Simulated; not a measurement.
**W2CO2 monolayer: following an unstable mode**

Which phase does W2CO2 monolayer fall into along its unstable mode, and how much energy does it gain?

Program: an electronic-structure code. Level of theory: DFT PBE, scalar-relativistic, plane waves, PAW; PAW set soft_1. Results are calculated unless marked as measured.

### Step 1. Set-up

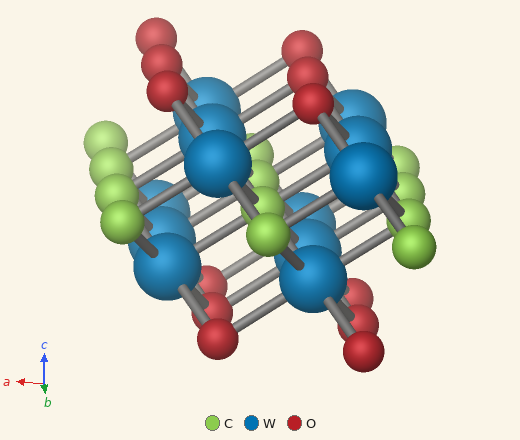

Start, viewed from a free direction; carbon green, tungsten blue, oxygen red. 2×3×1 cells are drawn. Some periodic images of atoms are drawn too.

The cell holds 5 atoms: 1 C, 2 W and 2 O. Cell: a = 3.112 Å, b = 3.112 Å, c = 32.600 Å, α = 90.0°, β = 90.0°, γ = 120.0°. Vacuum lies along c.

### Step 2. Phonons on a q mesh

The cell comes from relaxations at this level that are not shown. Stability and thermal properties need the whole zone. Linear response on a 4×4×1 q mesh gives force constants as far as a supercell of that size would.

Contents of input.yaml:

```yaml
crystal:
  lattice:
    - [3.1120564748, 0.0, 0.0]
    - [-1.5560282374, 2.6951199652, 0.0]
    - [0.0, 0.0, 32.6]
  atoms:
    - { symbol: C, position: [0.0, 0.0, 0.3067484663] }
    - { symbol: W, position: [0.3333333333, 0.6666666667, 0.3406406811] }
    - { symbol: W, position: [0.6666666667, 0.3333333333, 0.2728562514] }
    - { symbol: O, position: [0.6666666667, 0.3333333333, 0.3754383219] }
    - { symbol: O, position: [0.3333333333, 0.6666666667, 0.2380586107] }
  periodic: [true, true, false]
kpoints:
  mp_grid: { grid: [20, 20, 1] }
hamiltonian:
  xc: pbe
  pseudopotentials: { kind: paw, paw: { folder: soft_1 } }
scf:
  occupations: { method: methfessel_paxton, width: 0.2 }
output:
  eigenvalues: true
phonons:
  method: dfpt
  qmesh: [4, 4, 1]
  temperatures: { t_max: 1000, t_step: 50 }
  qpath:
    path:
      - [0.0, 0.0, 0.0]
      - [0.5, 0.0, 0.0]
      - [0.33333333, 0.33333333, 0.0]
      - [0.0, 0.0, 0.0]
    npoints: 10
```

On the command line:

```
> dft run input.yaml --threads 4 --pin off --max-ram 16384MiB --backend cpu --events-out ev --progress --plain --runs-dir out
```

Numbers of over 12 decimals in the logs are rounded to 6 here.

Log:

```text
Warning: crystal.symmetry: narrowed to the stabiliser of the run's FFT grids — unitary ops 12 → 6. A phonons.method: dfpt run fills in the rows of the dynamical matrix that it does not solve by its symmetry operations, which is exact only for operations that map its FFT grids onto themselves: filled in by any other, the frequencies could depend on the order in which like atoms are typed, or, by more than the grids' own error, on where the crystal sits among the grids' points. Excluded: 6 operations. The run can therefore solve more perturbations, solve them on more k-points, or both, and cost more. [rest of the remark cut]
Engine: dft, aarch64-unknown-linux-gnu
Pseudopotentials: kind: paw
Pseudopotential: C, paw, valence charge 4, recommended cutoff 420 eV (normal), soft_1/C.paw
Pseudopotential: W, paw, valence charge 14, recommended cutoff 420 eV (normal), soft_1/W.paw
Pseudopotential: O, paw, valence charge 6, recommended cutoff 420 eV (normal), soft_1/O.paw
Functional definition: PBE
  parameter kappa = 0.804
  parameter beta = 0.066725
  exchange = pbe_x(kappa = kappa, mu = beta*pi^2/3)
  correlation = pbe_c(beta = beta)
Crystal: 5 atoms, lattice volume = 273.428 Å³
Basis set: ecut = 420 eV, 5317 PW (Γ), exchange–correlation on 48×48×450 points (8 copies of the dense FFT grid, shifted against one another)
Bands: 27, of which v1, the nominal top of the filled ones, is band 22 counted from 1 (21 counted from 0)
Symmetry: 12 space group operations
k-points: 44 of 400 (irreducible under 6 space group operations, time reversal used)
Non-local potential: C, projectors of the file, l = 0: 2, l = 1: 2, l = 2: 1
Non-local potential: W, projectors of the file, l = 0: 3, l = 1: 2, l = 2: 2, l = 3: 1
Non-local potential: O, projectors of the file, l = 0: 2, l = 1: 2, l = 2: 1
PAW form: soft (Blöchl's): semilocal exchange-correlation on the pseudo side does not see the compensation charge
PAW one-centre angular grid: C, 110 points (default); XC on 64 Gauss nodes
PAW one-centre angular grid: W, 590 points (default); XC on 64 Gauss nodes
PAW one-centre angular grid: O, 110 points (default); XC on 64 Gauss nodes
Initial density: superposition of atomic densities (neutral atoms: chi_scale 0, normalization atom)
Initial wavefunctions: pseudopotential atomic-orbital guess
Functional: x = pbe(κ = 0.804, μ = 0.219515), c = pbe(β = 0.066725)
SCF iter   1: F=—  HF=-22162.524193 eV  |F-HF|=—  |Δ(HF+E_count)|=         —  Δρ=7.99e-2  dr2=2.13e1  ethr=3.10e-3  ⟨swp⟩=12.7  Hψ=9093  notcnv=0
preconditioner: auto → LDOS  [metal: Δε(μ)=0.105 eV  Ē_g=11.016 eV  σ=0.200 eV  W_gap=0.42  n_scr=20 (ndim 8)  ℏωp=11.9 eV  f_vac=0.769  D(μ)=1.26/eV (n_scr^D=8)  β→1.0]
SCF iter   2: F=—  HF=-22161.737336 eV  |F-HF|=—  |Δ(HF+E_count)|=   7.87e-1  S|Δr|=    0.00e0  Δρ=9.81e-2  dr2=2.53e1  ethr=3.10e-3  ⟨swp⟩=6.0  Hψ=4920  notcnv=0  defer=11
SCF iter   3: F=—  HF=-22157.014918 eV  |F-HF|=—  |Δ(HF+E_count)|=    4.72e0  S|Δr|=    0.00e0  Δρ=8.21e-3  dr2=1.57e-1  ethr=3.10e-3  ⟨swp⟩=5.3  Hψ=4217  notcnv=0
SCF iter   4: F=—  HF=-22156.998127 eV  |F-HF|=—  |Δ(HF+E_count)|=   1.68e-2  S|Δr|=    0.00e0  Δρ=2.03e-3  dr2=3.31e-2  ethr=3.56e-4  ⟨swp⟩=3.5  Hψ=3323  notcnv=0
SCF iter   5: F=—  HF=-22156.992646 eV  |F-HF|=—  |Δ(HF+E_count)|=   5.48e-3  S|Δr|=    0.00e0  Δρ=1.15e-3  dr2=4.91e-3  ethr=7.51e-5  ⟨swp⟩=3.2  Hψ=2267  notcnv=0
SCF iter   6: F=—  HF=-22156.991909 eV  |F-HF|=—  |Δ(HF+E_count)|=   7.37e-4  S|Δr|=    0.00e0  Δρ=2.63e-4  dr2=2.76e-4  ethr=1.12e-5  ⟨swp⟩=3.5  Hψ=2639  notcnv=0
SCF iter   7: F=—  HF=-22156.991900 eV  |F-HF|=—  |Δ(HF+E_count)|=   8.46e-6  S|Δr|=    0.00e0  Δρ=3.32e-5  dr2=3.48e-6  ethr=6.27e-7  ⟨swp⟩=3.2  Hψ=2509  notcnv=0
SCF iter   8: F=—  HF=-22156.991737 eV  |F-HF|=—  |Δ(HF+E_count)|=   1.63e-4  S|Δr|=    0.00e0  Δρ=1.29e-5  dr2=6.47e-7  ethr=7.91e-9  ⟨swp⟩=4.0  Hψ=3169  notcnv=0
SCF iter   9: F=—  HF=-22156.991738 eV  |F-HF|=—  |Δ(HF+E_count)|=   1.36e-7  S|Δr|=    0.00e0  Δρ=2.72e-6  dr2=1.79e-8  ethr=1.47e-9  ⟨swp⟩=3.5  Hψ=2444  notcnv=0
SCF iter  10: F=—  HF=-22156.991738 eV  |F-HF|=—  |Δ(HF+E_count)|=   6.11e-8  S|Δr|=    0.00e0  Δρ=4.74e-7  dr2=4.82e-10  ethr=4.08e-11  ⟨swp⟩=4.0  Hψ=3015  notcnv=0
SCF iter  11: F=—  HF=-22156.991738 eV  |F-HF|=—  |Δ(HF+E_count)|=  8.95e-10  S|Δr|=    0.00e0  Δρ=9.25e-8  dr2=1.36e-11  ethr=1.09e-12  ⟨swp⟩=3.8  Hψ=3172  notcnv=0
SCF iter  12: F=-22156.991738 eV  HF=-22156.991738 eV  |F-HF|=6.55e-11  |Δ(HF+E_count)|=  3.49e-10  S|Δr|=    0.00e0  Δρ=2.25e-8  dr2=8.87e-13  ethr=1.00e-12  ⟨swp⟩=15.8  Hψ=10835  notcnv=0
SCF 1 converged in 12 iterations: F = -22156.991738 eV  dr2 = 8.87e-13
  greatest PAW one-centre occupation: 0.999 electrons in one spin orbital (limit 2), on the W atom at site 2 (counted from 0), in its partial waves of l = 0
phonons: the bands overlap, so this run is a metal and interpolates without the dipole-dipole term. If the crystal is really an insulator or semiconductor, its LO-TO splitting is missing
NSCF: frozen V_eff on 44 k-points
NSCF: frozen V_eff on 111 k-points
DFPT response loops at q = (0, 0, 0) (fractional): preconditioner auto → none (partly filled bands, converged f_vac=0.778); β = 0.50; Broyden in place of MSR1
NSCF: frozen V_eff on 420 k-points
DFPT response loops at q = (0, 0.25, 0) (fractional): mixed as the last ones told, above
NSCF: frozen V_eff on 222 k-points
DFPT response loops at q = (0, -0.5, 0) (fractional): mixed as the last ones told, above
NSCF: frozen V_eff on 800 k-points
DFPT response loops at q = (0.25, 0.25, 0) (fractional): mixed as the last ones told, above
SCF converged after 12 iterations
Stability not checked: this state was not tested for a lower state beside it, because cold or Methfessel-Paxton smearing, or corrected tetrahedra, fill the levels in a way that the test cannot read (fill_not_monotonic; see scf.lower_state_search)
Free energy (F): -22156.991738 eV
Harris-Foulkes:  -22156.991738 eV  (|F-HF|=6.55e-11)
Internal energy: -22156.990636 eV  (E = F + TS)
E sigma→0 (E₀):  -22156.991462 eV
Entropy (-TS):   -0.001102 eV (-0.220 meV/atom)
Fermi energy:    -5.874255 eV
--- Per-component energies (eV) ---
  E_band       = -1253.764153
  E_kinetic    = 1265.844938
  E_local      = -135185.813229  (includes V_loc(G=0)·N_el)
  E_nonlocal   = 76.987088
  E_hartree    = 66854.027857
  E_xc         = -725.071354
  E_vxc        = -702.736127  (∫ρ·V_xc dr)
  E_paw        = -17579.165569  (= ΣΔE_a)
  E_vpaw       = -416.104267  (= ΣTr[D̂ρ^β])
  E_aug_tail   = 0.001765  (compensation charges beyond the density's cutoff)
  E_ewald      = 63136.197868
  E_smearing   = -0.001102  (= −TS)
  E_closure    = 0.000000  (closes the sum)
  Σ components = -22156.991738   (vs F -22156.991738, Δ=0.00e0)
--- Band table (eV; the first three rows and the last of 44) ---
  k-point 0: bands = [... 18 lower, -8.6882, -8.6882, -8.4338, -8.4338, -6.6458, -5.1688, -5.1688, -4.4216, ... 1 higher]
  k-point 1: bands = [... 18 lower, -9.0497, -8.7182, -8.1541, -8.0686, -6.6215, -5.1303, -5.1286, -4.3695, ... 1 higher]
  k-point 2: bands = [... 18 lower, -9.4705, -8.6400, -8.0249, -7.6349, -6.4922, -5.0321, -5.0041, -4.2141, ... 1 higher]
  k-point 43: bands = [... 18 lower, -10.5567, -10.2493, -6.7750, -6.3542, -6.3468, -4.0509, -3.9970, -3.3346, ... 1 higher]
--- Phonons (Γ-DFPT): 10 representative perturbations + reference (Σ response iterations 54) ---
  ASR residual: 3.399e-5 → 0.000e0 eV/Å²; symmetrization residual: 5.059e-6 eV/Å²
  The last average, over the group as it would stand without the narrowing to the FFT grids, took up to 3.453e-6 eV/Å² of the zone centre's force constants
  ASR residual per site (eV/Å²): 7.72e-6 1.09e-5 1.33e-5 3.40e-5 3.13e-5
  Γ frequencies (cm⁻¹): 0.00 0.00 0.00 129.29 129.29 218.63 315.61 315.61 348.66 348.66 517.05 534.32 637.04 777.78 777.78
--- Phonons (arbitrary-q DFPT): 4 irreducible q on the 4×4×1 mesh ---
  q = [0.0000, 0.0000, 0.0000] (star 1, of the zone-centre solve; hermiticity 3.15e-7, symmetrization 4.74e-13, taken by the last average 1.07e-7): -0.00 -0.00 0.00 129.29 129.29 218.63 315.61 315.61 348.66 348.66 517.05 534.32 637.04 777.78 777.78
  q = [0.0000, 0.2500, 0.0000] (star 6, 15 solved perturbations on 210 of 400 k-point pairs; hermiticity 3.05e-7, symmetrization 9.08e-11, taken by the last average 2.01e-7): -52.33 -48.88 67.58 105.40 116.61 186.25 317.45 329.58 353.83 387.78 485.84 504.69 645.89 778.84 782.13
  q = [0.0000, -0.5000, 0.0000] (star 3, 15 solved perturbations on 111 of 400 k-point pairs; hermiticity 1.96e-7, symmetrization 7.74e-11, taken by the last average 2.45e-7): -89.43 -84.81 90.48 119.41 124.34 203.55 336.43 345.18 384.92 390.36 469.37 477.02 647.81 763.07 770.75
  q = [0.2500, 0.2500, 0.0000] (star 6, 10 solved perturbations in 3050 linear systems a pass and spin channel, the states on 400 of 400 k-point pairs; hermiticity 1.76e-7, symmetrization 6.34e-11, taken by the last average 3.23e-7): -127.78 -46.65 64.11 114.30 138.54 200.04 319.75 364.03 375.47 382.23 468.78 473.78 639.88 767.04 787.84
  sum rule: each row above includes the acoustic sum rule's correction from the zone centre's row sums; it moved no ω² by more than (0.76 cm⁻¹)²
  mesh force constants: q→R imaginary residual 5.79e-18; ASR residual 3.399e-5 → 0.000e0 eV/Å²; symmetrization residual 2.842e-14 eV/Å²
  interpolated dispersion: 31 rows × 15 modes
  density of states and harmonic sums: on the 24×24×1 q-mesh, interpolated from the force constants of a 4×4×1 supercell (no non-analytic term)
  largest difference from the sums on the solved wave vectors: F 1.05e-1 eV, S 1.34e-4 and C_V 2.93e-5 eV/K
  zero-point energy: 0.315590 eV/cell   skipped modes (ω ≤ 0): 107, of them read as no rigid motion or as one in doubt: 104 (1.719e0 modes/cell left out, lowest -127.78 cm⁻¹)   left out of the sums: 1.15e-1 of the cell's modes: C_V's classical limit lies that fraction below 3 k_B per atom; for a crystal, a wire or a layer, F and S can be off by more, and a phonons.interpolated_qmesh denser along its periods is the remedy for the sampling
```

Run time: 39 min. Hardware: 4 threads of Arm Neoverse V1, shared host; peak memory 5.5 GiB.

In the SCF lines HF is the Harris–Foulkes energy and dr2 the Hartree energy of the density residual, in eV; the loop may stop once dr2 is under the threshold and the program's other checks hold. Hψ counts applications of the Hamiltonian.

Numbers from this step:

- gap on the k-mesh: 0 eV
- sum-rule residual before enforcement: 3.40e-5 eV/Å²
- lowest frequency on the path: -128.4 cm⁻¹
- point group: -3m
- highest frequency on the path or at a solved wavevector: 788.4 cm⁻¹
- area per atom: 1.677 Å²
- highest optical mode at the zone centre (no LO-TO term): 777.8 cm⁻¹
- lowest optical zone-centre mode: 129.3 cm⁻¹
- lowest mode on the q mesh (acoustic modes at Γ apart): -127.8 cm⁻¹

Frequencies (cm⁻¹) solved at each irreducible wavevector; negative means imaginary. Frequencies by wavevector, by row:

```csv
q in reciprocal lattice units,star,mode 1,mode 2,mode 3,mode 4,mode 13,mode 14,mode 15
0 0 0,1,0,0,0,129.3,637,777.8,777.8
0 0.25 0,6,-52.3,-48.9,67.6,105.4,645.9,778.8,782.1
0 -0.5 0,3,-89.4,-84.8,90.5,119.4,647.8,763.1,770.8
0.25 0.25 0,6,-127.8,-46.6,64.1,114.3,639.9,767,787.8
```

Interpolated from a 4×4×1 q mesh. Phonon branches along the path, in cm⁻¹:

```csv
point,branch 1,branch 2,branch 3,branch 4,branch 12,branch 13,branch 14,branch 15
Γ,0,0,0,129,534,637,778,778
M,-89,-85,90,119,477,648,763,771
K,-75,-75,-70,136,466,634,779,779
Γ,0,0,0,129,534,637,778,778
```

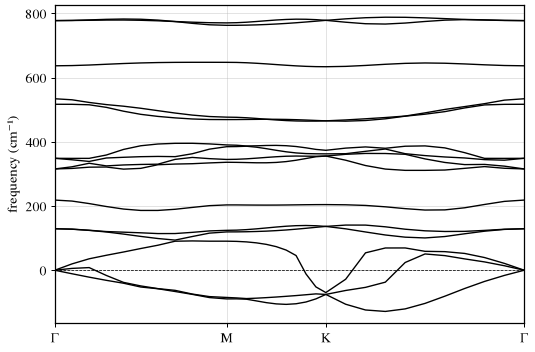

Phonon branches along the path.

Symmetry leaves 4 wavevectors to solve. The lowest mode among them, the acoustic zeros apart, lies at q = (0.25, 0.25, 0) and is imaginary, 127.8i cm⁻¹, so the energy falls along it.

### Step 3. The mode frozen in, largest atomic shift 0 Å

The mode followed lies at q = (0, -0.5, 0) with frequency 89.4i cm⁻¹, one of the unstable modes though not the softest. At small amplitude the distorted cell has space group no. 11 by a symmetry search on the positions. The undistorted cell that holds it gives the zero of energy on the same k mesh.

System of this step: W2CO2 monolayer. The cell holds 10 atoms: 2 C, 4 W and 4 O. Its edges and angles: a = 3.112 Å, b = 5.390 Å, c = 32.600 Å, α = 90.0°, β = 90.0°, γ = 90.0°. It derives from W2CO2. Vacuum lies along c.

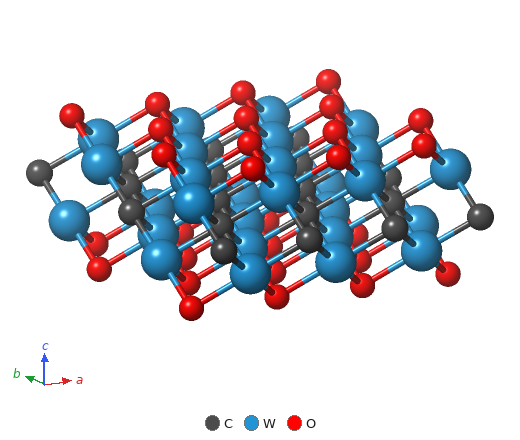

The cell of this step (carbon dark grey, tungsten blue, oxygen red). 3×2×1 cells are drawn. Some periodic images of atoms are drawn too.

Contents of input.yaml:

```yaml
crystal:
  lattice:
    - [3.1120564748, 0.0, 0.0]
    - [-1.0e-10, 5.3902399304, 0.0]
    - [0.0, 0.0, 32.6]
  atoms:
    - { symbol: C, position: [0.0, 0.0, 0.3067484663] }
    - { symbol: C, position: [0.5, 0.5, 0.3067484663] }
    - { symbol: W, position: [0.0, 0.3333333333, 0.3406406811] }
    - { symbol: W, position: [0.5, 0.8333333333, 0.3406406811] }
    - { symbol: W, position: [0.5, 0.1666666667, 0.2728562514] }
    - { symbol: W, position: [1.0, 0.6666666667, 0.2728562514] }
    - { symbol: O, position: [0.5, 0.1666666667, 0.3754383219] }
    - { symbol: O, position: [1.0, 0.6666666667, 0.3754383219] }
    - { symbol: O, position: [0.0, 0.3333333333, 0.2380586107] }
    - { symbol: O, position: [0.5, 0.8333333333, 0.2380586107] }
  periodic: [true, true, false]
kpoints:
  mp_grid: { grid: [12, 8, 1] }
hamiltonian:
  xc: pbe
  pseudopotentials: { kind: paw, paw: { folder: soft_1 } }
scf:
  occupations: { method: methfessel_paxton, width: 0.2 }
output:
  forces: true
  stress: true
  eigenvalues: true
```

Log:

```text
[...]
Crystal: 10 atoms, lattice volume = 546.856 Å³
Basis set: ecut = 420 eV, 10693 PW (Γ), exchange–correlation on 48×80×450 points (8 copies of the dense FFT grid, shifted against one another)
Bands: 54, of which v1, the nominal top of the filled ones, is band 44 counted from 1 (43 counted from 0)
Symmetry: 8 space group operations
[...]
k-points: 35 of 96
[...]
k-point 0: bands = [... 40 lower, -8.5767, -8.4335, -8.4331, -6.6461, -5.3310, -5.2485, -5.1689, -5.1678, ... 6 higher]
  k-point 1: bands = [... 40 lower, -8.5904, -8.0991, -7.9564, -6.6020, -5.4600, -5.2179, -5.1079, -5.1072, ... 6 higher]
  k-point 2: bands = [... 40 lower, -8.5813, -8.0312, -7.4364, -6.3756, -5.7894, -5.1667, -4.9773, -4.9029, ... 6 higher]
  k-point 34: bands = [... 40 lower, -8.5760, -8.5760, -5.3311, -5.3311, -5.2496, -5.2496, -4.2126, -4.2126, ... 6 higher]
[key lines of the parts left out:]
SCF converged after 10 iterations
Free energy (F): -44313.986326 eV
Fermi energy:    -5.857962 eV
P = ½ c Tr σ = -0.0704 N/m
```

The job ended after 27 s (4 threads; peak memory 1.5 GiB).

This step gave:

- energy from the undistorted cell: 0 meV/atom

### Step 4. The mode frozen in, largest atomic shift 0.14 Å

The atoms are moved along the unstable eigenvector, the largest shift by 0.14 Å, with the cell fixed.

Contents of input.yaml:

```yaml
crystal:
  lattice:
    - [3.1120564748, 0.0, 0.0]
    - [-1.0e-10, 5.3902399304, 0.0]
    - [0.0, 0.0, 32.6]
  atoms:
    - { symbol: C, position: [0.0, 0.0066938292, 0.3108978713] }
    - { symbol: C, position: [0.5, 0.4933061708, 0.3025990612] }
    - { symbol: W, position: [0.0, 0.3512868526, 0.340550191] }
    - { symbol: W, position: [0.5, 0.8153798141, 0.3407311713] }
    - { symbol: W, position: [0.5, 0.1487131474, 0.2729467416] }
    - { symbol: W, position: [1.0, 0.6846201859, 0.2727657613] }
    - { symbol: O, position: [0.5, 0.1701430673, 0.372880895] }
    - { symbol: O, position: [1.0, 0.663190266, 0.3779957488] }
    - { symbol: O, position: [0.0, 0.3298569327, 0.2406160376] }
    - { symbol: O, position: [0.5, 0.836809734, 0.2355011838] }
  periodic: [true, true, false]
kpoints:
  mp_grid: { grid: [12, 8, 1] }
hamiltonian:
  xc: pbe
  pseudopotentials: { kind: paw, paw: { folder: soft_1 } }
scf:
  occupations: { method: methfessel_paxton, width: 0.2 }
output:
  forces: true
  stress: true
  eigenvalues: true
  write_density: true
  write_potential: true
  elf: true
  volumetric_format: npy
```

Log:

```text
[...]
Crystal: 10 atoms, lattice volume = 546.856 Å³
Basis set: ecut = 420 eV, 10693 PW (Γ), exchange–correlation on 48×80×450 points (8 copies of the dense FFT grid, shifted against one another)
Bands: 54, of which v1, the nominal top of the filled ones, is band 44 counted from 1 (43 counted from 0)
Symmetry: 4 space group operations
[...]
k-points: 35 of 96
[...]
k-point 0: bands = [... 40 lower, -8.4130, -8.3000, -8.2860, -6.7975, -5.3827, -5.3040, -5.2771, -5.1091, ... 6 higher]
  k-point 1: bands = [... 40 lower, -8.3176, -8.0165, -8.0118, -6.7786, -5.5454, -5.4555, -5.1220, -5.0535, ... 6 higher]
  k-point 2: bands = [... 40 lower, -8.4132, -7.8612, -7.5622, -6.6011, -5.9346, -5.5706, -5.0806, -4.9112, ... 6 higher]
  k-point 34: bands = [... 40 lower, -8.4148, -8.4148, -5.3889, -5.3889, -5.3037, -5.3037, -4.5370, -4.5370, ... 6 higher]
[key lines of the parts left out:]
SCF converged after 10 iterations
Free energy (F): -44314.022515 eV
Fermi energy:    -6.052438 eV
P = ½ c Tr σ = -1.3031 N/m
```

Elapsed: 38 s, on 4 threads; peak memory 1.5 GiB.

Numbers from this step:

- energy from the undistorted cell: -3.646 meV/atom

The energy, extrapolated to zero smearing, is -3.65 meV/atom against the undistorted cell.

### Step 5. Energy along the mode, all amplitudes (two of the runs are shown above)

An imaginary frequency means negative curvature, so the energy should fall and then rise again as anharmonic terms take over.

Numbers from this step:

| Property | Result |
| --- | --- |
| depth at the lowest point sampled | 3.646 meV/atom |
| largest atomic shift at that point | 0.14 Å |

Energy from the parent against largest atomic shift:

```csv
largest atomic shift (Å),energy from the parent (meV/atom)
0.0000,0
0.0400,-0.881
0.0800,-2.83
0.1400,-3.65
0.2200,13.9
```

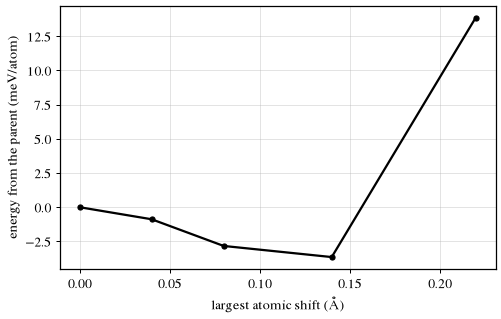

Energy from the parent, plotted against largest atomic shift.

Displacement at unit largest shift by atom:

```csv
atom,x (Å),y (Å),z (Å),size
C1,0.000,0.258,0.966,1.000
C2,0.000,-0.258,-0.966,1.000
W3,0.000,0.691,-0.021,0.691
W4,0.000,-0.691,0.021,0.691
W5,0.000,-0.691,0.021,0.691
W6,0.000,0.691,-0.021,0.691
O7,0.000,0.134,-0.596,0.611
O8,0.000,-0.134,0.596,0.611
O9,0.000,-0.134,0.596,0.611
O10,0.000,0.134,-0.596,0.611
```

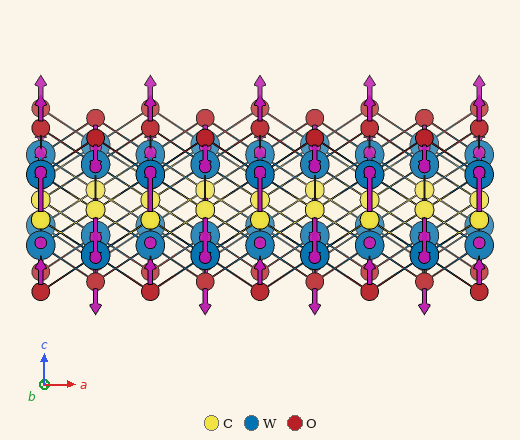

Displacement at unit largest shift as arrows, the longest 1.000 Å. 4×2×1 cells are drawn. Some periodic images of atoms are drawn too.

The lowest of the steps tried is at 0.14 Å, 3.65 meV/atom below the parent; the bottom of the well need not coincide with a step.

[end of part 1 of 2]

[Logs are printed without paths, hosts, clocks, repeated set-up lines and the standing remarks that a program may print on its own settings, such as how far it seeks lower states.]

[Hosts, paths, dates, database ids (printed as entryN), source tags and the programs' standing remarks are cut or masked in the printed files.]
